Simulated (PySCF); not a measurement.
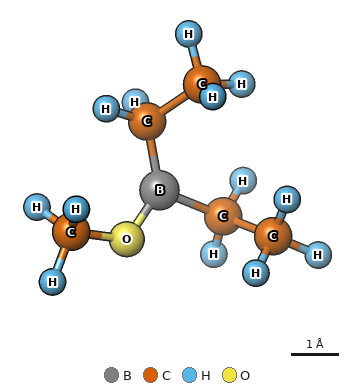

This is the input geometry for a relaxation of C₅H₁₃BO. Style: ball-and-stick. Shown at a tilt.

The start comes from GFN2-xTB. Its atoms were then displaced at random by about 0.03 Å.

Computed with PBE0-D3(BJ)/def2-SVP geometry optimisation, gas phase (PySCF).

```xyz
20

B    -0.0548    0.0133    0.5709
C     1.3909   -0.3238    0.2457
C     1.7761   -0.0784   -1.2250
H     1.7149   -1.3471    0.4904
H     2.0461    0.2720    0.8661
H     2.8739   -0.3139   -1.3473
H     1.2722   -0.6888   -1.8755
H     1.7468    0.9873   -1.4887
C    -0.7128    1.5223    0.1572
C    -1.5756    1.3711   -1.1349
H     0.0563    2.2252   -0.0646
H    -1.3192    1.9202    0.9104
H    -2.0709    2.3733   -1.4762
H    -1.0237    1.0143   -1.9753
H    -2.3993    0.6519   -0.9907
O    -0.9852   -0.6511    1.2281
C    -0.7267   -1.9555    1.6881
H     0.0665   -1.9680    2.4257
H    -0.4997   -2.6979    0.8842
H    -1.7134   -2.3122    2.2107
```

### What does the optimiser find from here?

H4 moves most after the best rigid fit: 1.45 Å. By element the largest moves are H 1.45 Å, C 0.50 Å, O 0.27 Å, B 0.15 Å. Near-neighbour distances that change, for instance: B1–C9 1.697 → 1.579 Å, C3–H7 1.025 → 1.101 Å, C10–H13 1.169 → 1.102 Å, B1–C2 1.520 → 1.585 Å. Bond angles that change, for instance: C2–B1–O16 131.8° → 120.4°, B1–C2–H4 116.0° → 106.4°, C9–B1–O16 107.2° → 115.5°. Among other motions, groups turn about B1–C2 by about 60°. The energy falls by 0.851 eV in 26 geometry steps.

Final geometry:

```xyz
20

B    -0.1804    0.0790    0.5134
C     1.1231   -0.6000   -0.0804
C     1.9836    0.2468   -1.0094
H     0.7879   -1.5177   -0.6050
H     1.7337   -0.9865    0.7572
H     2.8574   -0.3067   -1.3872
H     1.4149    0.5952   -1.8855
H     2.3637    1.1453   -0.4982
C    -0.7775    1.4478   -0.0004
C    -1.5902    1.2283   -1.2827
H     0.0253    2.1774   -0.2002
H    -1.4285    1.8822    0.7757
H    -2.0095    2.1702   -1.6709
H    -0.9782    0.7905   -2.0883
H    -2.4345    0.5426   -1.1079
O    -0.9096   -0.5540    1.4732
C    -0.5883   -1.8182    1.9860
H     0.3814   -1.8136    2.5119
H    -0.5434   -2.5848    1.1939
H    -1.3683   -2.1095    2.7042
```

The end point in the same view:

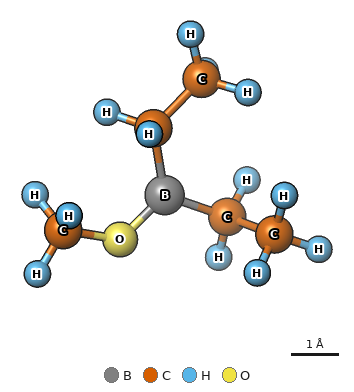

Timing: the PBE0-D3(BJ)/def2-SVP geometry optimisation behind this (20 atoms in its input) needed 5 min of wall time on one thread of Arm Neoverse V1, with a peak memory of 0.67 GiB. The host was shared with other jobs, which can slow a run.
